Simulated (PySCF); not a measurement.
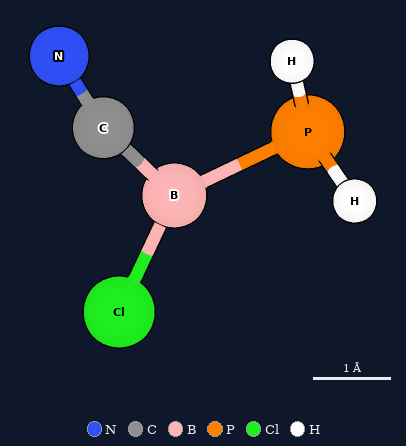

Figure 1. The structure (ball-and-stick view, seen at a tilt). Bond lengths as drawn: B–C 1.52 Å, B–Cl 1.76 Å, B–P 1.95 Å, C–N 1.17 Å and H–P 1.40 to 1.45 Å.

# Excited-state calculation of CH₂BClNP

CH₂BClNP, computed with TDDFT PBE0/def2-SVPD, vertical, gas phase, core orbitals frozen in the response (PySCF 2.14.0).

The geometry comes from this level: GFN2-xTB, MD frame at 800 fs, 400 K. It belongs to a series of runs on one base structure; here: MD frame at 800 fs, 400 K.

## The program's output
```
coarse grid: 7728 points
cycle   1  E = -919.5986933320  dE =  4.027e-01  |g| = 3.040e-01  |ddm| = 3.308e+00
cycle   2  E = -919.4973965978  dE =  1.013e-01  |g| = 7.254e-01  |ddm| = 1.065e+00
cycle   3  E = -919.6253272666  dE = -1.279e-01  |g| = 6.696e-02  |ddm| = 6.695e-01
cycle   4  E = -919.6262337761  dE = -9.065e-04  |g| = 3.304e-02  |ddm| = 1.136e-01
cycle   5  E = -919.6264964153  dE = -2.626e-04  |g| = 7.099e-03  |ddm| = 4.269e-02
cycle   6  E = -919.6265138590  dE = -1.744e-05  |g| = 9.833e-04  |ddm| = 1.210e-02
cycle   7  E = -919.6265141722  dE = -3.132e-07  |g| = 3.178e-04  |ddm| = 1.836e-03
final grid: 67824 points
cycle   8  E = -919.7233168550  dE = -1.158e-05  |g| = 3.798e-03  |ddm| = 5.395e-02
cycle   9  E = -919.7233143374  dE =  2.518e-06  |g| = 4.933e-03  |ddm| = 1.368e-02
cycle  10  E = -919.7233209606  dE = -6.623e-06  |g| = 1.704e-03  |ddm| = 7.610e-03
cycle  11  E = -919.7233216142  dE = -6.536e-07  |g| = 2.042e-04  |ddm| = 1.529e-03
cycle  12  E = -919.7233216260  dE = -1.186e-08  |g| = 7.024e-05  |ddm| = 3.206e-04
cycle  13  E = -919.7233216274  dE = -1.404e-09  |g| = 1.486e-05  |ddm| = 1.056e-04
cycle  14  E = -919.7233216275  dE = -7.867e-11  |g| = 3.878e-06  |ddm| = 3.140e-05
```

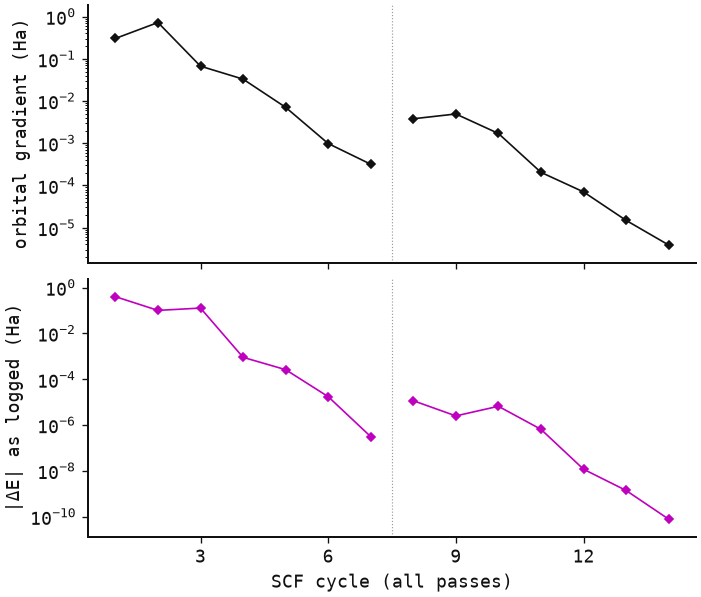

Figure 2. Convergence of the self-consistent field: orbital gradient and size of the energy change against the SCF cycle. The dotted line marks the change from a coarse to the final integration grid. The first 7 cycles use a coarse grid, the final grid takes over at cycle 8, and the field converges after 14 cycles in all.

```
converged SCF energy = -919.7233216275

Static polarisability (au): isotropic 71.880, principal 52.462 80.188 82.990

Singlet excitations
state   eV       nm        f      main configurations
  1   3.8256    324.1   0.02965   H->L 0.95
  2   4.8260    256.9   0.00112   H-1->L 0.88, H-2->L 0.10
  3   5.3663    231.0   0.04399   H-2->L 0.81, H-1->L 0.10
  4   5.9429    208.6   0.09243   H-3->L 0.81
  5   6.2457    198.5   0.00539   H-4->L 0.91
```

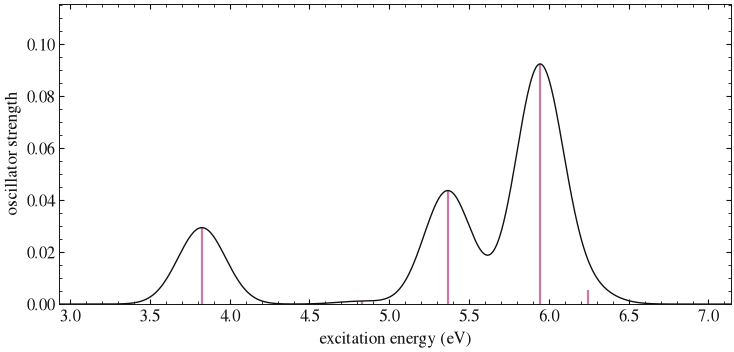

Figure 3. Computed excitations as sticks (degenerate states added up, dark ones marked on the axis), with a Gaussian envelope of 0.35 eV full width at half maximum, scaled to the tallest. Of the 5 states the lowest lies at 3.83 eV (f = 0.030); the strongest line is at 5.94 eV, or 209 nm (f = 0.092).

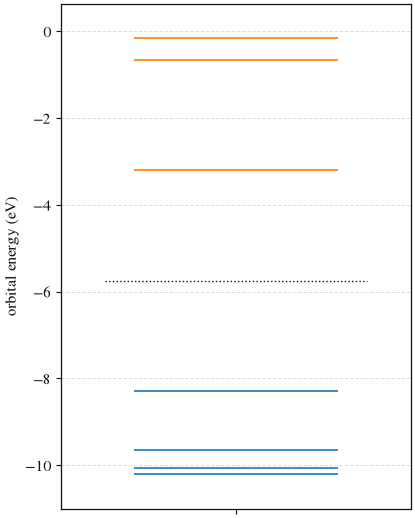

Figure 4. Orbital energies near the frontier; the dotted line parts filled from empty levels, and levels within 0.02 eV of each other stand side by side. Highest filled −8.28 eV, lowest empty −3.21 eV, 5.07 eV apart.

This output came from the following input.

## Input
```
{"job": {"kind": "uv", "xc": "PBE0", "basis": "def2-SVPD", "nstates": 5, "ntriplets": 0}, "charge": 0, "multiplicity": 1}
N     -3.877600    -0.385500     0.904900
C     -3.082600     0.201100     0.280300
B     -1.821100     0.956400    -0.097400
P     -0.236700     0.023600     0.560400
Cl    -2.124900     2.404000    -1.051500
H      0.133700    -0.435200    -0.768800
H     -0.906200    -1.190800     0.783700
```

The first line tells a small driver script what to run in PySCF; the rest is the geometry in Å.

Run as:
```bash
OMP_NUM_THREADS=1 python <driver script> task.json out
```

## Results in brief

- outcome: converged
- total energy: −919.723322 hartree
- HOMO: −8.28 eV
- LUMO: −3.21 eV
- dipole moment: 2.54 D
- mean polarisability: 71.88 a.u.
- lowest excitation: 3.83 eV
- hardware: 1 CPU thread, shared host
- wall time: 18 s
- peak memory: 0.55 GiB

Hardware used: one thread of Intel Xeon at 2.5 GHz. The machine was shared with other jobs.
